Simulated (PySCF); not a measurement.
# Geometry relaxation, with input and output: C2H7AlClFO

The run: geometry relaxation of C2H7AlClFO, SMILES C[O+](CF)[AlH2-][Cl]. Method and program: PBE0-D3(BJ)/def2-SVP geometry optimisation, gas phase (PySCF 2.14.0).

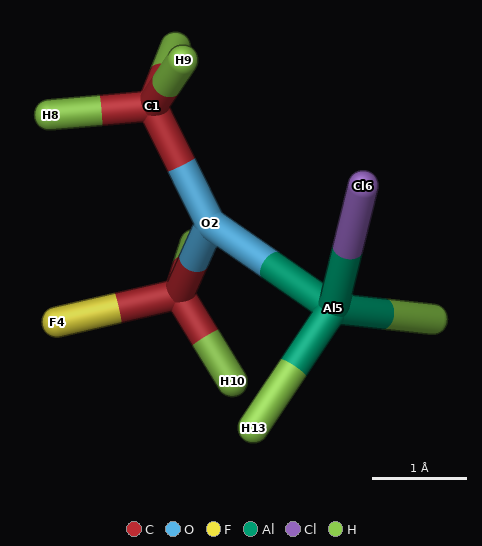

**Figure 1.** The starting structure (stick view, seen at a tilt; atoms are numbered from 1 in the order of the input). Sticks mark near contacts. Bond lengths as drawn: Al–Cl 2.04 Å, Al–H 1.54 to 1.56 Å, Al–O 1.94 Å, C–F 1.34 Å, C–H 1.08 to 1.11 Å and C–O 1.39 to 1.40 Å.

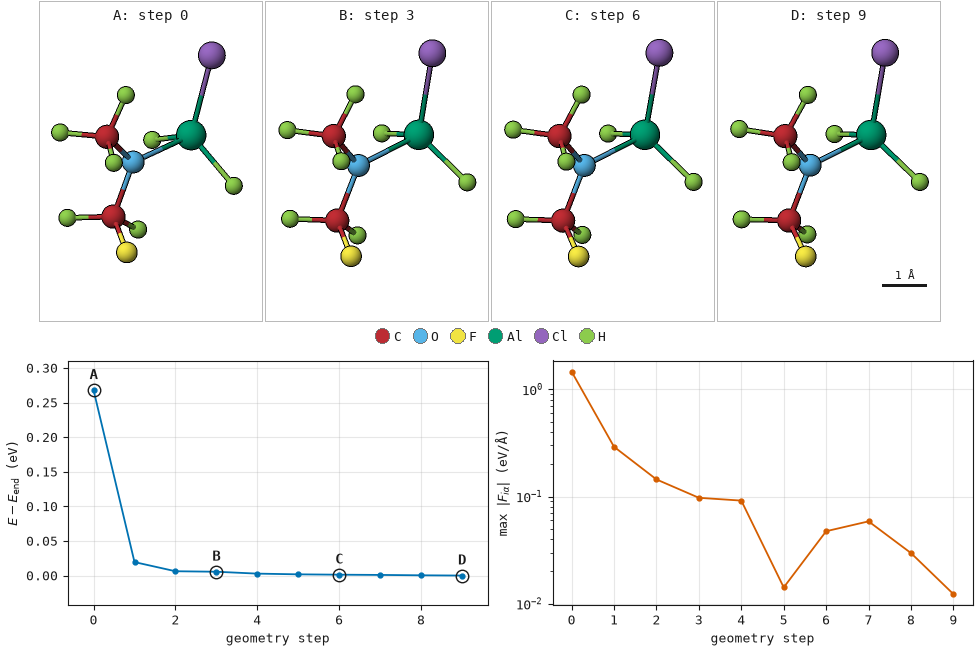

**Figure 2.** Frames of the relaxation (ball-and-stick view, seen at a tilt) above the curves, on which the letters mark them (steps are counted from 0).

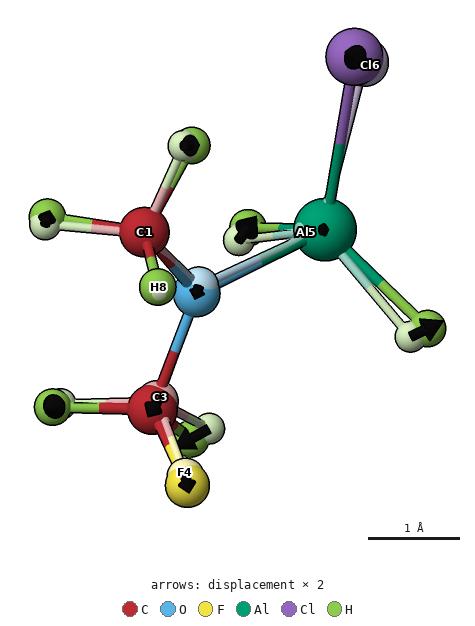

**Figure 3.** Start (faint) and end (solid) with the displacements as black arrows, magnified 2 times (ball-and-stick view, seen at a tilt). The two geometries are laid on each other by the best rigid fit. Over 9 geometry steps the energy falls by 0.268 eV. Largest force component: 1.5 eV/Å at the start, 0.012 eV/Å at the end. The largest move after the best rigid fit is that of H10, 0.23 Å. By element the largest moves are H 0.23 Å, Cl 0.23 Å, C 0.12 Å, F 0.11 Å, O 0.08 Å, Al 0.06 Å. Among the contacts that change: Al5–Cl6 2.042 → 2.147 Å, O2–Al5 1.941 → 2.017 Å, Al5–H12 1.544 → 1.592 Å, Al5–H13 1.555 → 1.588 Å. Among the angles that change: C3–O2–Al5 111.5° → 117.3°, C1–O2–Al5 132.9° → 127.2°, O2–Al5–Cl6 103.5° → 98.6°. (Atoms are counted from 1 in the order of the input.)

The input and output of the run follow.

The input
```
{"job": {"xc": "PBE0", "basis": "def2-SVP", "d3": "d3bj", "grid": 1, "shake": 0.01, "kind": "geom"}, "charge": 0, "multiplicity": 1}
C     -0.005650     1.524250    -0.095330
O     -0.029740     0.123230    -0.017410
C     -1.291350    -0.460530    -0.079630
F     -1.980540    -0.073100     0.998370
Al     1.368720    -1.216490     0.111080
Cl     3.084200    -0.109880     0.170820
H     -0.455970     1.869340    -1.046770
H     -0.568180     1.984910     0.730290
H      1.014700     1.863710    -0.028840
H     -1.124400    -1.544320    -0.006930
H     -1.842140    -0.163330    -0.959310
H      0.990750    -1.934130    -1.203050
H      0.845430    -1.880560     1.416390
```

The first line tells a small driver script what to run in PySCF; the rest is the geometry in Å.

Run as:
```bash
OMP_NUM_THREADS=1 python <driver script> task.json out
```

The program's output
```
step   0  E = -957.22828403  max force = 0.028491
step   1  E = -957.23741518  max force = 0.005665
step   2  E = -957.23790142  max force = 0.002810
step   3  E = -957.23792781  max force = 0.001894
step   4  E = -957.23802815  max force = 0.001783
step   5  E = -957.23806574  max force = 0.000277
step   6  E = -957.23808462  max force = 0.000923
step   7  E = -957.23809760  max force = 0.001142
step   8  E = -957.23811721  max force = 0.000577
step   9  E = -957.23813077  max force = 0.000239
optimisation converged
```

Trajectory as extended XYZ (Å, eV, eV/Å), 10 frames, from step=0 to step=9
```
13
Properties=species:S:1:pos:R:3:forces:R:3 step=0 energy=-26047.50835
C    -0.0056    1.5243   -0.0953   -0.7128   1.0468  -0.2036
O    -0.0297    0.1232   -0.0174   -0.1938   0.0739  -0.3162
C    -1.2913   -0.4605   -0.0796    0.1953  -0.5525   1.0290
F    -1.9805   -0.0731    0.9984   -0.5637   0.2479   0.5300
Al    1.3687   -1.2165    0.1111   -0.8220  -0.8552   0.1580
Cl    3.0842   -0.1099    0.1708    1.4651   1.0246   0.0654
H    -0.4560    1.8693   -1.0468    0.1638  -0.1728   0.0794
H    -0.5682    1.9849    0.7303   -0.0482  -0.2435   0.0673
H     1.0147    1.8637   -0.0288    0.7382  -0.0316  -0.0573
H    -1.1244   -1.5443   -0.0069   -0.0265  -0.0922  -0.3276
H    -1.8421   -0.1633   -0.9593   -0.1618   0.2383  -0.8392
H     0.9908   -1.9341   -1.2030   -0.0048  -0.4066  -0.7277
H     0.8454   -1.8806    1.4164   -0.0286  -0.2770   0.5425
13
Properties=species:S:1:pos:R:3:forces:R:3 step=1 energy=-26047.75682
C     0.0126    1.5327   -0.0955   -0.0181  -0.0210   0.0168
O    -0.0846    0.1077   -0.0130   -0.0213  -0.0982   0.0140
C    -1.3794   -0.4257   -0.0599   -0.0700   0.2913  -0.0098
F    -2.0857   -0.0164    1.0162    0.0839  -0.0387  -0.0760
Al    1.4009   -1.2625    0.1166   -0.2305  -0.1737  -0.0565
Cl    3.1303   -0.0084    0.1741    0.0039   0.1241  -0.0015
H    -0.4086    1.8743   -1.0517   -0.0020  -0.0021  -0.0587
H    -0.5291    1.9836    0.7437   -0.0450   0.0121   0.0472
H     1.0766    1.7820   -0.0354    0.0663  -0.0576  -0.0212
H    -1.2671   -1.5181   -0.0445   -0.0075  -0.0769  -0.0290
H    -1.8928   -0.0766   -0.9780    0.0849  -0.0569   0.1198
H     1.0871   -2.0254   -1.2536    0.0908   0.0658   0.0179
H     0.9468   -1.9642    1.4696    0.0646   0.0318   0.0371
13
Properties=species:S:1:pos:R:3:forces:R:3 step=2 energy=-26047.77005
C     0.0143    1.5160   -0.0968    0.0841   0.0654  -0.0073
O    -0.0912    0.0933   -0.0114   -0.0515  -0.1237   0.0064
C    -1.3911   -0.4200   -0.0578   -0.0020   0.0811   0.0499
F    -2.0834   -0.0078    1.0237    0.0044  -0.0327  -0.0188
Al    1.3998   -1.2632    0.1200   -0.1445  -0.1107  -0.0386
Cl    3.0840    0.0554    0.1697    0.0448   0.0952   0.0132
H    -0.3995    1.8564   -1.0585    0.0038  -0.0077   0.0002
H    -0.5247    1.9752    0.7422   -0.0044  -0.0166  -0.0098
H     1.0847    1.7439   -0.0386   -0.0078   0.0236  -0.0086
H    -1.2980   -1.5166   -0.0536   -0.0074  -0.0105  -0.0150
H    -1.8981   -0.0574   -0.9689   -0.0015  -0.0101   0.0091
H     1.1361   -2.0191   -1.2595    0.0371   0.0193   0.0039
H     0.9743   -1.9732    1.4780    0.0449   0.0273   0.0153
13
Properties=species:S:1:pos:R:3:forces:R:3 step=3 energy=-26047.77077
C     0.0209    1.5027   -0.1013   -0.0337   0.0764  -0.0375
O    -0.1022    0.0795   -0.0114    0.0183  -0.0974   0.0143
C    -1.4042   -0.4259   -0.0509    0.0128  -0.0030   0.0268
F    -2.0865   -0.0300    1.0413    0.0004   0.0038   0.0198
Al    1.4010   -1.2567    0.1171   -0.0499  -0.0126   0.0037
Cl    3.0288    0.1399    0.1671    0.0852  -0.0038   0.0046
H    -0.3889    1.8418   -1.0654   -0.0058  -0.0047   0.0139
H    -0.5159    1.9676    0.7358    0.0002  -0.0050  -0.0102
H     1.0936    1.7223   -0.0458   -0.0455   0.0001   0.0094
H    -1.3191   -1.5242   -0.0653    0.0178   0.0207  -0.0060
H    -1.9169   -0.0514   -0.9518   -0.0283   0.0272  -0.0314
H     1.1815   -2.0141   -1.2655    0.0074  -0.0078  -0.0094
H     1.0150   -1.9684    1.4846    0.0213   0.0061   0.0019
13
Properties=species:S:1:pos:R:3:forces:R:3 step=4 energy=-26047.77350
C     0.0071    1.5019   -0.1036    0.0458   0.0412  -0.0134
O    -0.0978    0.0761   -0.0106   -0.0551   0.0260  -0.0122
C    -1.4027   -0.4211   -0.0476    0.0140  -0.0917   0.0124
F    -2.0780   -0.0282    1.0500   -0.0008  -0.0002   0.0137
Al    1.4096   -1.2586    0.1167    0.0099  -0.0018  -0.0052
Cl    3.0498    0.1269    0.1596    0.0140   0.0141   0.0064
H    -0.4083    1.8333   -1.0676   -0.0001  -0.0075   0.0036
H    -0.5365    1.9601    0.7325    0.0013  -0.0019  -0.0038
H     1.0755    1.7378   -0.0479   -0.0030  -0.0045   0.0077
H    -1.3222   -1.5192   -0.0694   -0.0047   0.0042  -0.0031
H    -1.9174   -0.0378   -0.9449   -0.0108   0.0145  -0.0039
H     1.1953   -2.0188   -1.2654   -0.0140  -0.0025  -0.0048
H     1.0329   -1.9694    1.4869    0.0036   0.0099   0.0027
13
Properties=species:S:1:pos:R:3:forces:R:3 step=5 energy=-26047.77452
C     0.0038    1.5053   -0.1060   -0.0029  -0.0036  -0.0082
O    -0.1013    0.0788   -0.0120   -0.0004  -0.0055  -0.0142
C    -1.4020   -0.4301   -0.0439    0.0067  -0.0007   0.0073
F    -2.0732   -0.0470    1.0600   -0.0054  -0.0090   0.0077
Al    1.4117   -1.2509    0.1130    0.0083   0.0015   0.0027
Cl    3.0541    0.1335    0.1548   -0.0041   0.0098  -0.0022
H    -0.4104    1.8358   -1.0705    0.0003  -0.0027  -0.0002
H    -0.5401    1.9642    0.7295   -0.0028  -0.0018  -0.0005
H     1.0722    1.7392   -0.0484    0.0071   0.0022   0.0030
H    -1.3127   -1.5271   -0.0715    0.0013  -0.0001  -0.0031
H    -1.9255   -0.0455   -0.9361   -0.0048   0.0009   0.0079
H     1.1908   -2.0148   -1.2666   -0.0062   0.0036  -0.0022
H     1.0398   -1.9583    1.4862    0.0032   0.0053   0.0020
13
Properties=species:S:1:pos:R:3:forces:R:3 step=6 energy=-26047.77503
C    -0.0095    1.5050   -0.1120   -0.0284  -0.0475   0.0092
O    -0.1052    0.0769   -0.0145    0.0227   0.0071  -0.0221
C    -1.4005   -0.4460   -0.0331   -0.0009   0.0362  -0.0024
F    -2.0587   -0.0876    1.0868   -0.0005  -0.0074   0.0015
Al    1.4238   -1.2346    0.1051    0.0228   0.0240   0.0223
Cl    3.0525    0.1698    0.1373   -0.0299  -0.0182  -0.0150
H    -0.4238    1.8296   -1.0782    0.0008   0.0034  -0.0043
H    -0.5579    1.9616    0.7217   -0.0052   0.0024   0.0018
H     1.0576    1.7441   -0.0517    0.0064   0.0133  -0.0028
H    -1.2997   -1.5412   -0.0794    0.0033  -0.0051  -0.0019
H    -1.9429   -0.0533   -0.9110    0.0060  -0.0081   0.0168
H     1.1981   -2.0059   -1.2697    0.0024   0.0054   0.0001
H     1.0732   -1.9353    1.4871    0.0004  -0.0057  -0.0033
13
Properties=species:S:1:pos:R:3:forces:R:3 step=7 energy=-26047.77539
C    -0.0297    1.5039   -0.1177   -0.0404  -0.0587   0.0240
O    -0.1084    0.0744   -0.0170    0.0461   0.0217  -0.0245
C    -1.3965   -0.4655   -0.0200   -0.0091   0.0446  -0.0025
F    -2.0384   -0.1360    1.1182    0.0021  -0.0024  -0.0034
Al    1.4399   -1.2141    0.0979    0.0381   0.0349   0.0189
Cl    3.0500    0.2133    0.1042   -0.0412  -0.0311  -0.0073
H    -0.4445    1.8205   -1.0862    0.0009   0.0069  -0.0059
H    -0.5869    1.9550    0.7132   -0.0053   0.0040   0.0019
H     1.0341    1.7573   -0.0537    0.0002   0.0069  -0.0073
H    -1.2824   -1.5583   -0.0881    0.0053  -0.0051  -0.0005
H    -1.9607   -0.0646   -0.8800    0.0078  -0.0110   0.0104
H     1.2132   -1.9936   -1.2719   -0.0013  -0.0017   0.0035
H     1.1175   -1.9092    1.4894   -0.0032  -0.0089  -0.0073
13
Properties=species:S:1:pos:R:3:forces:R:3 step=8 energy=-26047.77592
C    -0.0395    1.5031   -0.1186   -0.0151  -0.0297   0.0201
O    -0.1064    0.0737   -0.0191    0.0210   0.0258  -0.0230
C    -1.3920   -0.4718   -0.0168   -0.0053   0.0131   0.0053
F    -2.0290   -0.1494    1.1262    0.0018  -0.0001  -0.0041
Al    1.4479   -1.2071    0.0957    0.0171   0.0208   0.0150
Cl    3.0489    0.2277    0.0952   -0.0255  -0.0216  -0.0059
H    -0.4557    1.8174   -1.0875   -0.0003   0.0043  -0.0031
H    -0.6010    1.9497    0.7119   -0.0022   0.0016   0.0003
H     1.0221    1.7662   -0.0543   -0.0031   0.0038  -0.0047
H    -1.2732   -1.5638   -0.0896    0.0021  -0.0027   0.0002
H    -1.9627   -0.0706   -0.8719    0.0049  -0.0059   0.0015
H     1.2169   -1.9903   -1.2713    0.0049  -0.0014   0.0022
H     1.1309   -1.9018    1.4885   -0.0004  -0.0080  -0.0039
13
Properties=species:S:1:pos:R:3:forces:R:3 step=9 energy=-26047.77629
C    -0.0470    1.5037   -0.1177    0.0035   0.0117   0.0074
O    -0.1042    0.0748   -0.0216    0.0019   0.0052  -0.0123
C    -1.3877   -0.4757   -0.0170   -0.0021  -0.0116   0.0081
F    -2.0250   -0.1537    1.1258    0.0020  -0.0001  -0.0033
Al    1.4525   -1.2029    0.0969   -0.0029  -0.0051  -0.0022
Cl    3.0477    0.2338    0.0894    0.0014   0.0052   0.0045
H    -0.4646    1.8182   -1.0861   -0.0018  -0.0010   0.0014
H    -0.6120    1.9451    0.7133    0.0009  -0.0005  -0.0003
H     1.0124    1.7753   -0.0533   -0.0022  -0.0032  -0.0001
H    -1.2644   -1.5674   -0.0880   -0.0001   0.0005   0.0009
H    -1.9606   -0.0788   -0.8723   -0.0010   0.0008  -0.0061
H     1.2240   -1.9885   -1.2693    0.0005  -0.0027   0.0017
H     1.1360   -1.9008    1.4883   -0.0001   0.0009   0.0005
```

Key numbers

```json
{"quantity": "outcome", "value": "converged"}
{"quantity": "total energy", "value": "−957.238131 hartree"}
{"quantity": "dipole moment", "value": "4.94 D"}
{"quantity": "point group", "value": "C1"}
{"quantity": "hardware", "value": "1 CPU thread, shared host"}
{"quantity": "wall time", "value": "63 s"}
{"quantity": "peak memory", "value": "0.5 GiB"}
```

Hardware used: one thread of Arm Neoverse V1. The machine was shared with other jobs.
